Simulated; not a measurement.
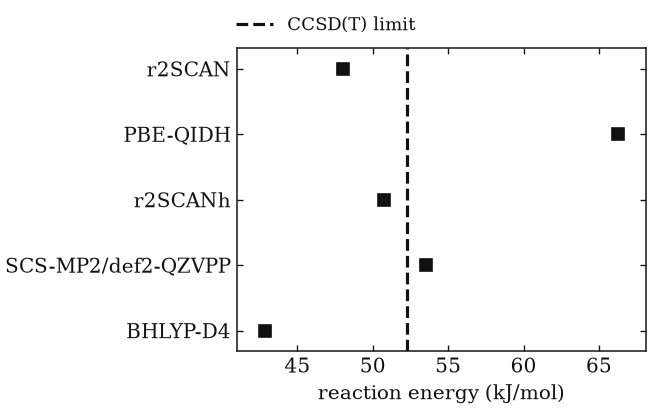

Electronic reaction energy of CH₈BGeN ([BH2][GeH]([CH3])[NH2]) → CH₅B (BC) + GeNH₃ ([NH2][GeH]) [singlet] (SMILES in brackets) at several levels (functionals in def2-TZVPP unless a basis is named), isolated molecules at PBE0-D4 triple-zeta geometries, minima by their frequencies, no zero-point or thermal terms. The line is frozen-core CCSD(T) at the basis limit (MP2 extrapolated from triple and quadruple zeta, plus CCSD(T) less MP2 in a smaller set). PBE-QIDH holds a correlation term that converges slowly with the basis, so part of the distance to the limit is basis error. No dispersion term is added to r2SCAN, PBE-QIDH and r2SCANh. The distance of SCS-MP2/def2-QZVPP to the limit includes basis error. The limit lies 8.4 kJ/mol from CCSD(T)/def2-TZVPP, so the line itself is uncertain by a part of that.

What do zero-point energy and temperature add?

Zero-point change −5.7 kJ/mol; at 298.15 K and 1 bar the CCSD(T) limit plus thermal terms gives an enthalpy of reaction of 47.4 and a free energy of 3.3 kJ/mol (harmonic PBE0-D4 modes, ideal gas).

Give the values.

```tsv
level	kJ/mol	less CCSD(T) limit
r2SCAN	48.0	−4.3
PBE-QIDH	66.3	14.0
r2SCANh	50.7	−1.6
SCS-MP2/def2-QZVPP	53.5	1.2
BHLYP-D4	42.8	−9.4
CCSD(T) limit	52.3	0.0
```

Caveats: no scalar relativity up to krypton; outer-core shells are correlated without core-valence functions, which makes the correlated values less sure.
